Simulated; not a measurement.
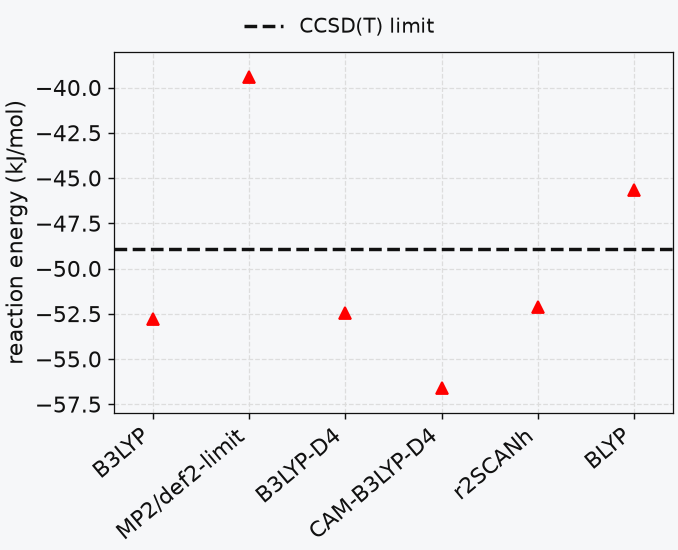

Electronic reaction energy of InN₂H₅ ([NH2][InH][NH2]) + TiCl₄ ([Cl][Ti]([Cl])([Cl])[Cl]) → InNH₃Cl ([NH2][InH][Cl]) + TiNH₂Cl₃ ([NH2][Ti]([Cl])([Cl])[Cl]) (SMILES in brackets) at several levels (functionals in def2-TZVPP unless a basis is named), isolated molecules at PBE0-D4 triple-zeta geometries, minima by their frequencies, no zero-point or thermal terms. The line is frozen-core CCSD(T) at the basis limit (MP2 extrapolated from triple and quadruple zeta, plus CCSD(T) less MP2 in a smaller set). No dispersion term is added to B3LYP, r2SCANh and BLYP. Core potentials past Kr.

### Which level comes closest to the line (CCSD(T) limit), and which misses most?

Closest r2SCANh (−52.1 kJ/mol) and BLYP (−45.7 kJ/mol), against −48.9 kJ/mol; farthest MP2/def2-limit (−39.4 kJ/mol).

### What do zero-point energy and temperature add?

Zero-point change −2.0 kJ/mol; at 298.15 K and 1 bar the CCSD(T) limit plus thermal terms gives an enthalpy of reaction of −50.0 and a free energy of −62.6 kJ/mol (harmonic PBE0-D4 modes, ideal gas).

Caveats: no scalar relativity up to krypton; outer-core shells are correlated without core-valence functions, which makes the correlated values less sure; spin-orbit coupling is left out, and with In it can shift these values.
